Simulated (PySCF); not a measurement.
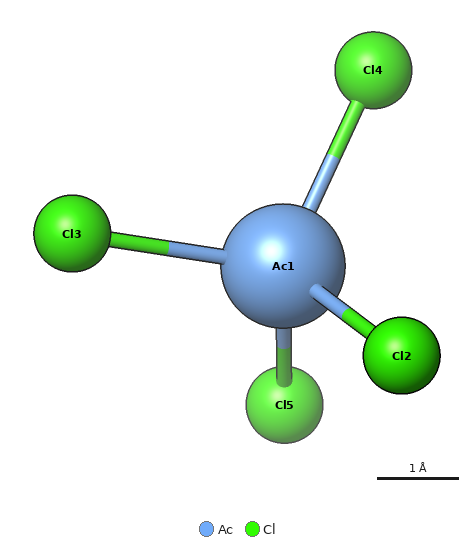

**Figure 1.** The structure as given in the input (ball-and-stick view, seen at a tilt; atoms are numbered from 1 in the order of the input). Sticks mark near contacts.

**Frequency calculation, with input and output: AcCl$_{4}$ (charge −1)**

- system: AcCl$_{4}$, charge −1
- method: RKS-based B3LYP, Ac Stuttgart RSC 1997 with ECP60, Cl def2-SVP; non-relativistic Hamiltonian with a scalar-relativistic core potential; density fitting (PySCF 2.14.0)

The input:
```python
from pyscf import gto, scf, dft
mol = gto.M(atom='''
Ac     0.000000     0.000000    -0.000000
Cl     1.600400     1.600400     1.600400
Cl    -1.600400     1.600400    -1.600400
Cl     1.600400    -1.600400    -1.600400
Cl    -1.600400    -1.600400     1.600400''',
    basis={'Ac': 'Stuttgart RSC 1997', 'Cl': 'def2-SVP'},
    ecp={'Ac': 'Stuttgart RSC 1997'},
    charge=-1, spin=0)
mf = dft.RKS(mol, xc='B3LYP')
mf.grids.atom_grid = (75, 302)
mf.grids.prune = None
aux = {'Ac': 'AutoAux', 'Cl': 'def2-universal-JKFIT'}  # AutoAux: made from the orbital basis by basis_set_exchange (get_aux=1)
mf = mf.density_fit(auxbasis=aux)
mf.conv_tol = 1e-09
mf.diis_space = 10
mf.max_cycle = 60
mf.verbose = 4
mf.kernel()
```

The script is an equivalent of the set-up of the self-consistent field. The run itself was carried out by a driver, which started from the orbitals of the step before it where there was one and computed the further properties.

Run on 4 threads of Arm Neoverse V2, 24 GiB of memory available, shared host.

Command:
```bash
OMP_NUM_THREADS=4 python axn.py task.json out
```

Output:
```
init E= -2216.47168765576
  HOMO = -0.165175697536823  LUMO = 0.0270825615852942  gap/eV = 5.23161
cycle= 1 E= -2216.47168765576  delta_E= 8.64e-12  |g|= 1.04e-06  |ddm|= 3.16e-06
  HOMO = -0.165175638246351  LUMO = 0.0270825615925628  gap/eV = 5.23161
Extra cycle  E= -2216.47168765578  delta_E= -2e-11  |g|= 1.5e-06  |ddm|= 4.37e-06
converged SCF energy = -2216.47168765578
```

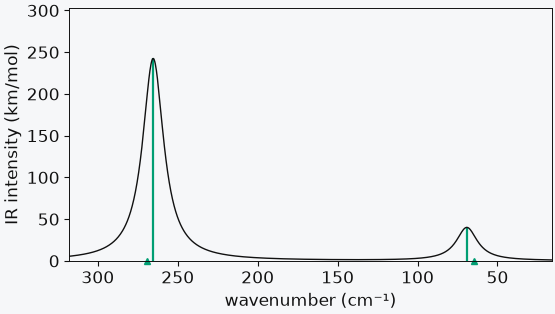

**Figure 2.** Harmonic infrared spectrum, unscaled: sticks (degenerate modes added up, dark ones marked on the axis) with a Lorentzian envelope of 16 cm⁻¹ full width, scaled to the tallest stick. 9 modes from 64 to 269 cm⁻¹, none imaginary. The strongest line is at 265 cm⁻¹ (242 km/mol). All modes, in cm⁻¹ (km/mol): 64 (0.0), 64 (0.0), 69 (13.3), 69 (13.3), 69 (13.3), 265 (81), 265 (81), 265 (81), 269 (0.0).

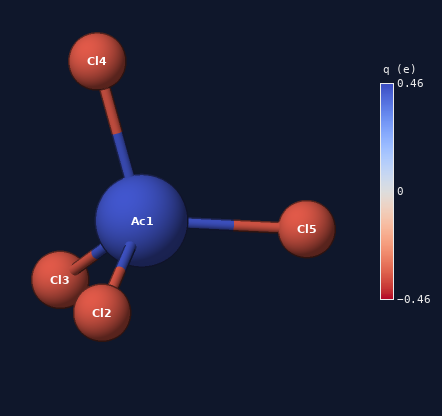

**Figure 3.** Mulliken charges, as the colour of each atom (ball-and-stick view, seen at a tilt; atoms are numbered from 1 in the order of the input; Mulliken charges depend strongly on the basis). By element: Ac +0.44 and Cl −0.36 e.

Key numbers:

```tsv
quantity	value
outcome	converged
total energy	−2216.471688 hartree
HOMO	−4.49 eV
LUMO	0.74 eV
zero-point energy	0.003194 hartree
wavenumbers, lowest and highest	64 and 269 cm⁻¹
wall time	84 s (CPU time 4.1 min)
peak memory	2.8 GiB
```
